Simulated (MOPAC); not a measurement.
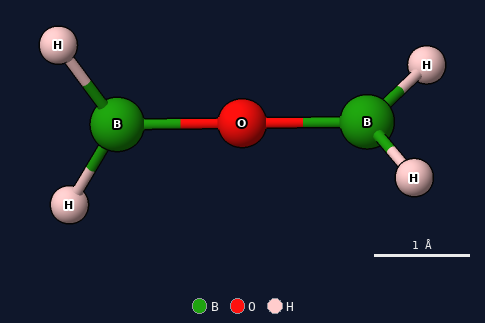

Figure 1. The input geometry (ball-and-stick view, seen at a tilt). Bond lengths as drawn: B–H 1.17 Å and B–O 1.32 Å.

# B₂H₄O: frequency calculation (part 1 of 2)

B₂H₄O, SMILES BOB, computed with MNDO, closed shell (MOPAC 23.2.5).

The geometry was optimised with MNDO.

## The input (job.mop)
```
MNDO FORCE THERMO(298,398,100) AUX(PRECISION=6) T=10M THREADS=1


B     -1.149254 1     0.220526 1    -0.612802 1
O      0.000827 1    -0.001325 1    -0.002686 1
B      1.151303 1    -0.221929 1     0.607139 1
H     -1.192429 1     0.135242 1    -1.781052 1
H     -2.086633 1     0.494783 1     0.035304 1
H      1.876413 1     0.681641 1     0.785260 1
H      1.407019 1    -1.313582 1     0.948966 1
```

Run on 1 thread of Arm Neoverse N1, 98 GiB of memory available, shared host.

Launch command:
```bash
mopac job.mop
```

## What the program printed
```
MOPAC v23.2.5
MNDO CALCULATION RESULTS

 *  MNDO       - The MNDO Hamiltonian to be used
 *  FORCE      - FORCE CALCULATION SPECIFIED
 *  THREADS=1  - MULTI-THREADING NOT USED
 *  AUX        - OUTPUT AUXILIARY INFORMATION
 *  THERMO     - THERMODYNAMIC QUANTITIES TO BE CALCULATED
MNDO FORCE THERMO(298,398,100) AUX(PRECISION=6) T=10M THREADS=1

   ATOM   CHEMICAL          X               Y               Z
  NUMBER   SYMBOL      (ANGSTROMS)     (ANGSTROMS)     (ANGSTROMS)

     1       B         -1.14925400  *   0.22052600  *  -0.61280200  *
     2       O          0.00082700  *  -0.00132500  *  -0.00268600  *
     3       B          1.15130300  *  -0.22192900  *   0.60713900  *
     4       H         -1.19242900  *   0.13524200  *  -1.78105200  *
     5       H         -2.08663300  *   0.49478300  *   0.03530400  *
     6       H          1.87641300  *   0.68164100  *   0.78526000  *
     7       H          1.40701900  *  -1.31358200  *   0.94896600  *

          CARTESIAN COORDINATES

    NO.       ATOM           X           Y           Z

     1         B         -1.1493      0.2205     -0.6128
     2         O          0.0008     -0.0013     -0.0027
     3         B          1.1513     -0.2219      0.6071
     4         H         -1.1924      0.1352     -1.7811
     5         H         -2.0866      0.4948      0.0353
     6         H          1.8764      0.6816      0.7853
     7         H          1.4070     -1.3136      0.9490

           Empirical Formula: H4 O B2  =     7 atoms

      MOLECULAR POINT GROUP   :   D2d

      RHF CALCULATION, NO. OF DOUBLY OCCUPIED LEVELS = 8

          HEAT OF FORMATION =     -87.711700 KCALS/MOLE

          CARTESIAN COORDINATE DERIVATIVES

   NUMBER  ATOM         X            Y            Z

     1       B      0.000638     0.000191     0.001293
     2       O     -0.001011    -0.000830     0.000752
     3       B     -0.000461    -0.000570    -0.001567
     4       H     -0.000662     0.000474    -0.001227
     5       H      0.000070     0.001186    -0.000006
     6       H     -0.001683     0.001665     0.001132
     7       H      0.003109    -0.002115    -0.000377

 DIPOLE           X         Y         Z       TOTAL
 POINT-CHG.     0.000     0.000    -0.000     0.000
 HYBRID        -0.000    -0.000    -0.000     0.000
 SUM            0.000     0.000    -0.000     0.000

          GRADIENT NORM =   0.00567

          MOLECULAR WEIGHT =   41.65

          ROTATIONAL CONSTANTS IN CM(-1)

          A =    3.95585417   B =    0.31135142   C =    0.31134979

           PRINCIPAL MOMENTS OF INERTIA IN UNITS OF 10**(-40)*GRAM-CM**2

          A =        7.0763   B =       89.9073   C =       89.9077

          ORIENTATION OF MOLECULE IN FORCE CALCULATION

    NO.       ATOM         X         Y         Z

     1          B      -1.3207   -0.0004   -0.0000
     2          O       0.0000   -0.0004   -0.0000
     3          B       1.3207    0.0009   -0.0000
     4          H      -1.8836    0.1612   -1.0153
     5          H      -1.8836   -0.1622    1.0153
     6          H       1.8826    1.0168    0.1618
     7          H       1.8846   -1.0138   -0.1618

    FIRST DERIVATIVES WILL BE USED IN THE CALCULATION OF SECOND DERIVATIVES

          ESTIMATED TIME TO COMPLETE CALCULATION =        0.00 SECONDS

    FOR POINT-GROUP D2d  THERE ARE   8 UNIQUE SYMMETRY FUNCTIONS.

 STEP:   1 TIME =     0.00 SECS, INTEGRAL =      0.00 TIME LEFT:    600.00
 STEP:   2 TIME =     0.00 SECS, INTEGRAL =      0.00 TIME LEFT:    600.00
 STEP:   3 TIME =     0.01 SECS, INTEGRAL =      0.01 TIME LEFT:    599.99
 STEP:   4 TIME =     0.00 SECS, INTEGRAL =      0.01 TIME LEFT:    599.99
 STEP:   5 TIME =     0.00 SECS, INTEGRAL =      0.01 TIME LEFT:    599.99
 STEP:   6 TIME =     0.00 SECS, INTEGRAL =      0.01 TIME LEFT:    599.99
 STEP:   7                       INTEGRAL =      0.01 TIME LEFT:    599.99
 STEP:   8                       INTEGRAL =      0.01 TIME LEFT:    599.99
 STEP:   9                       INTEGRAL =      0.01 TIME LEFT:    599.99
 STEP:  10 TIME =     0.01 SECS, INTEGRAL =      0.02 TIME LEFT:    599.98
 STEP:  11 TIME =     0.00 SECS, INTEGRAL =      0.02 TIME LEFT:    599.98
 STEP:  12 TIME =     0.00 SECS, INTEGRAL =      0.02 TIME LEFT:    599.98
 STEP:  13                       INTEGRAL =      0.02 TIME LEFT:    599.98
 STEP:  14                       INTEGRAL =      0.02 TIME LEFT:    599.98
 STEP:  15                       INTEGRAL =      0.02 TIME LEFT:    599.98
 STEP:  16                       INTEGRAL =      0.02 TIME LEFT:    599.98
 STEP:  17                       INTEGRAL =      0.02 TIME LEFT:    599.98
 STEP:  18                       INTEGRAL =      0.02 TIME LEFT:    599.98
 STEP:  19                       INTEGRAL =      0.02 TIME LEFT:    599.98
 STEP:  20                       INTEGRAL =      0.02 TIME LEFT:    599.98
 STEP:  21                       INTEGRAL =      0.02 TIME LEFT:    599.98

(To convert to Hartree/Bohr^2, multiply by (10^(-21) x N x a0^2)/(4.184 x 627.51) =  0.0642)

           FORCE MATRIX IN MILLIDYNES/ANGSTROM

                  B  1       O  2       B  3       H  4       H  5       H  6
 ------------------------------------------------------------------------------
     B    1  14.487767
     O    2   8.447110  19.284634
     B    3   1.186440   8.446951  14.487767
     H    4   4.239895   0.788932   0.086023   4.698773
     H    5   4.239639   0.790092   0.085139   0.401789   4.698773
     H    6   0.085187   0.789940   4.239639   0.025370   0.025358   4.698773
     H    7   0.085139   0.789845   4.239590   0.025358   0.025370   0.401789

                  H  7
 ------------------
     H    7   4.698773

          HEAT OF FORMATION =     -87.711700 KCALS/MOLE

          ZERO POINT ENERGY      32.004 KCAL/MOL

           NORMAL COORDINATE ANALYSIS (Total motion = 1 Angstrom)

   Root No.       1         2         3         4         5         6         7         8

                 1 E       1 E       1 B1      2 E       2 E       3 E       3 E       1 A1

                  82.6      82.6     396.1    1074.5    1074.5    1130.6    1130.6    1180.6

           1    0.0000    0.0000   -0.0000   -0.0000   -0.0000    0.0000    0.0000   -0.0817
           2   -0.0841   -0.0023    0.0000    0.0085    0.0199   -0.0179   -0.0849   -0.0000
           3   -0.0038   -0.0649   -0.0000   -0.0732   -0.0099    0.0195   -0.0174    0.0000
           4   -0.0001    0.0000    0.0000   -0.0000    0.0000    0.0000   -0.0000   -0.0000
           5    0.1379   -0.0014    0.0000    0.0006   -0.0380    0.0000    0.0039   -0.0000
           6    0.0014    0.1379   -0.0000    0.0380    0.0006    0.0039   -0.0000   -0.0000
           7    0.0000   -0.0000    0.0000    0.0000   -0.0000   -0.0000   -0.0000    0.0817
           8   -0.0649    0.0038   -0.0000   -0.0099    0.0732    0.0174    0.0195    0.0000
           9    0.0023   -0.0841    0.0000   -0.0199    0.0085   -0.0849    0.0179   -0.0000
          10   -0.0216    0.1446    0.0001   -0.3136   -0.0552    0.0787   -0.0135   -0.1990
          11   -0.1497    0.0013   -0.2469   -0.0047   -0.0810    0.0608    0.3355   -0.0102
          12   -0.0021   -0.1455   -0.0395    0.1168    0.0078   -0.0158    0.0579    0.0636
          13    0.0217   -0.1447   -0.0001    0.3136    0.0553   -0.0788    0.0131   -0.1990
          14   -0.1497    0.0004    0.2469   -0.0046   -0.0809    0.0608    0.3355    0.0100
          15   -0.0021   -0.1457    0.0394    0.1168    0.0078   -0.0158    0.0579   -0.0636
          16    0.1447    0.0217    0.0000   -0.0553    0.3137    0.0133    0.0787    0.1990
          17   -0.1455    0.0020   -0.0395    0.0078   -0.1167   -0.0579   -0.0158   -0.0635
          18   -0.0008   -0.1493    0.2469    0.0810   -0.0046    0.3355   -0.0608   -0.0101
          19   -0.1446   -0.0217   -0.0000    0.0553   -0.3136   -0.0133   -0.0787    0.1989
          20   -0.1457    0.0021    0.0395    0.0078   -0.1170   -0.0580   -0.0159    0.0637
          21   -0.0008   -0.1501   -0.2469    0.0809   -0.0046    0.3355   -0.0608    0.0101

   Root No.       9        10        11        12        13        14        15

                 1 B2      2 A1      2 B2      3 B2      3 A1      4 E       4 E

                1345.9    1452.5    1831.1    2864.9    2869.8    2935.4    2935.4

           1   -0.0256   -0.0891   -0.1834   -0.0209    0.0230   -0.0000    0.0000
           2   -0.0000   -0.0000   -0.0000   -0.0000    0.0000    0.0101   -0.0014
           3    0.0000   -0.0000    0.0000    0.0000   -0.0000   -0.0633    0.0077
           4   -0.0150   -0.0000    0.2674   -0.0013    0.0000   -0.0000    0.0000
           5   -0.0000   -0.0000    0.0001   -0.0000   -0.0000    0.0000   -0.0013
           6    0.0000    0.0000   -0.0000    0.0000    0.0000   -0.0013   -0.0000
           7   -0.0256    0.0891   -0.1834   -0.0209   -0.0230    0.0000    0.0000
           8   -0.0000    0.0000   -0.0002   -0.0000   -0.0000   -0.0077   -0.0633
           9    0.0000    0.0000    0.0000    0.0000    0.0000   -0.0014   -0.0101
          10    0.1969    0.1513   -0.0777    0.1176   -0.1178    0.2109   -0.0257
          11    0.0199    0.0219    0.0077   -0.0328    0.0326   -0.0560    0.0066
          12   -0.1238   -0.1372   -0.0476    0.2057   -0.2048    0.3508   -0.0427
          13    0.1970    0.1514   -0.0777    0.1175   -0.1177   -0.2108    0.0257
          14   -0.0197   -0.0218   -0.0075    0.0329   -0.0327   -0.0562    0.0066
          15    0.1238    0.1372    0.0476   -0.2057    0.2048    0.3508   -0.0427
          16    0.1970   -0.1514   -0.0776    0.1175    0.1177    0.0257    0.2107
          17   -0.1237    0.1371   -0.0478    0.2058    0.2049    0.0428    0.3509
          18   -0.0198    0.0219   -0.0076    0.0329    0.0326    0.0066    0.0561
          19    0.1969   -0.1513   -0.0778    0.1177    0.1179   -0.0257   -0.2110
          20    0.1239   -0.1373    0.0475   -0.2056   -0.2048    0.0427    0.3507
          21    0.0198   -0.0219    0.0076   -0.0329   -0.0326    0.0066    0.0561

           MASS-WEIGHTED COORDINATE ANALYSIS (NORMAL COORDINATES)

   Root No.       1         2         3         4         5         6         7         8

                 1 E       1 E       1 B1      2 E       2 E       3 E       3 E       1 A1

                  82.6      82.6     396.1    1074.5    1074.5    1130.6    1130.6    1180.6

           1    0.0002    0.0000   -0.0000   -0.0000   -0.0001    0.0000    0.0002   -0.4744
           2   -0.3703   -0.0102    0.0000    0.0482    0.1136   -0.1007   -0.4763   -0.0002
           3   -0.0166   -0.2859   -0.0000   -0.4172   -0.0567    0.1095   -0.0974    0.0000
           4   -0.0004    0.0000    0.0000   -0.0000    0.0001    0.0000   -0.0000   -0.0000
           5    0.7387   -0.0072    0.0000    0.0042   -0.2634    0.0002    0.0266   -0.0000
           6    0.0072    0.7387   -0.0000    0.2634    0.0042    0.0266   -0.0002   -0.0000
           7    0.0001   -0.0000    0.0000    0.0000   -0.0002   -0.0001   -0.0001    0.4744
           8   -0.2859    0.0166   -0.0000   -0.0567    0.4172    0.0974    0.1095    0.0002
           9    0.0102   -0.3703    0.0000   -0.1136    0.0482   -0.4763    0.1007   -0.0000
          10   -0.0290    0.1945    0.0003   -0.5461   -0.0962    0.1348   -0.0231   -0.3527
          11   -0.2013    0.0017   -0.4937   -0.0082   -0.1410    0.1042    0.5747   -0.0181
          12   -0.0028   -0.1957   -0.0789    0.2034    0.0136   -0.0271    0.0993    0.1128
          13    0.0292   -0.1945   -0.0003    0.5462    0.0964   -0.1349    0.0225   -0.3528
          14   -0.2013    0.0005    0.4937   -0.0079   -0.1409    0.1042    0.5747    0.0178
          15   -0.0028   -0.1959    0.0789    0.2034    0.0136   -0.0271    0.0993   -0.1128
          16    0.1946    0.0291    0.0000   -0.0963    0.5462    0.0229    0.1349    0.3528
          17   -0.1957    0.0027   -0.0789    0.0135   -0.2032   -0.0992   -0.0270   -0.1126
          18   -0.0011   -0.2008    0.4938    0.1411   -0.0081    0.5746   -0.1042   -0.0180
          19   -0.1944   -0.0292   -0.0000    0.0963   -0.5460   -0.0228   -0.1348    0.3527
          20   -0.1959    0.0029    0.0789    0.0136   -0.2037   -0.0993   -0.0272    0.1129
          21   -0.0011   -0.2018   -0.4937    0.1409   -0.0081    0.5747   -0.1042    0.0180

   Root No.       9        10        11        12        13        14        15

                 1 B2      2 A1      2 B2      3 B2      3 A1      4 E       4 E

                1345.9    1452.5    1831.1    2864.9    2869.8    2935.4    2935.4
```

The MOPAC run behind this (7 atoms in its input) needed 0.06 s on one thread of Arm Neoverse N1. The machine was shared with other jobs, which can slow a run.
